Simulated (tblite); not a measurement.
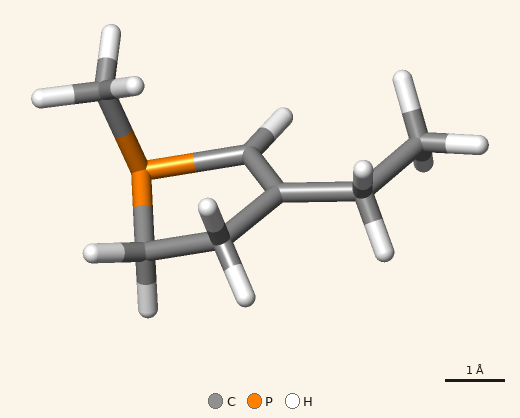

This is the input geometry for a relaxation of C7H13P. The picture is a stick view, seen at a tilt.

Theory: GFN2-xTB geometry optimisation, gas phase in tblite.

```xyz
21

C     2.5613    1.5019    0.2947
C     1.9261    0.1772    0.6870
C     0.5780   -0.1297    0.1306
C    -0.1523    0.6652   -0.7018
P    -1.7936   -0.1138   -1.1025
C    -2.8004    0.5466    0.2806
C    -1.2507   -1.7289   -0.3882
C    -0.0692   -1.4236    0.5523
H     1.9370    2.3439    0.6193
H     3.5315    1.6144    0.7695
H     2.6888    1.5671   -0.7904
H     2.6124   -0.6326    0.3979
H     1.8586    0.1428    1.8012
H     0.1761    1.6225   -1.0656
H    -3.7548    0.0266    0.3392
H    -2.3001    0.4433    1.2637
H    -3.0072    1.6121    0.1280
H    -0.9121   -2.3791   -1.2054
H    -2.0604   -2.2527    0.1401
H     0.6471   -2.2544    0.5191
H    -0.4252   -1.3320    1.5894
```

Q: Predict the outcome.

A: After 51 geometry steps the energy has fallen by 12.6 kJ/mol. H11 moves most after the best rigid fit: 0.092 Å. By element the largest moves are H 0.092 Å, C 0.071 Å, P 0.050 Å. Some distances before and after: C4–P5 1.860 → 1.822 Å, C3–C4 1.363 → 1.329 Å, P5–C6 1.834 → 1.863 Å, P5–C7 1.848 → 1.870 Å. Bond angles that change, for instance: P5–C4–H14 124.7° → 120.1°, C3–C4–P5 111.1° → 114.9°, C1–C2–C3 117.4° → 114.6°. Cost: 0.29 s on 1 thread of Arm Neoverse V2, on a shared host.

History of the run:

```csv
step,"E − E(0), kJ/mol"
0,0.00
1,-6.33
2,-9.00
3,-9.89
4,-10.94
5,-11.27
6,-11.55
7,-11.69
8,-11.82
9,-11.91
10,-11.97
12,-12.07
14,-12.17
16,-12.27
19,-12.37
21,-12.41
23,-12.44
25,-12.47
27,-12.50
29,-12.51
32,-12.53
34,-12.54
36,-12.54
38,-12.55
40,-12.55
42,-12.56
45,-12.57
47,-12.57
49,-12.58
51,-12.58
```

Final geometry:

```xyz
21

C     2.5020    1.5088    0.2865
C     1.9345    0.1614    0.7118
C     0.5788   -0.1478    0.1533
C    -0.1528    0.6181   -0.6492
P    -1.7608   -0.0897   -1.1308
C    -2.7681    0.5826    0.2847
C    -1.2337   -1.7174   -0.3766
C    -0.0537   -1.4527    0.5604
H     1.8558    2.3183    0.6170
H     3.4866    1.6548    0.7246
H     2.5971    1.5580   -0.7956
H     2.6213   -0.6340    0.4038
H     1.8720    0.1193    1.8047
H     0.1494    1.5798   -1.0283
H    -3.7259    0.0665    0.3111
H    -2.2535    0.4570    1.2352
H    -2.9515    1.6410    0.1102
H    -0.9201   -2.3597   -1.2035
H    -2.0719   -2.2057    0.1214
H     0.6734   -2.2667    0.5183
H    -0.3881   -1.3753    1.5998
```

After the run, drawn alike:

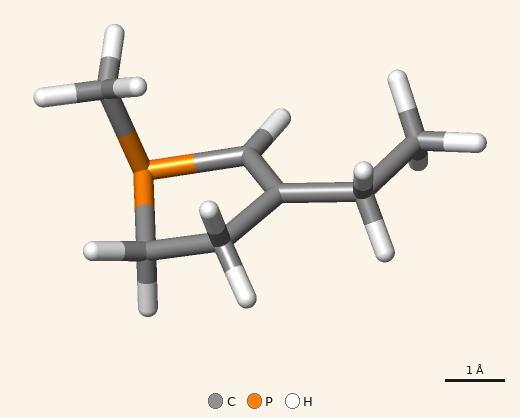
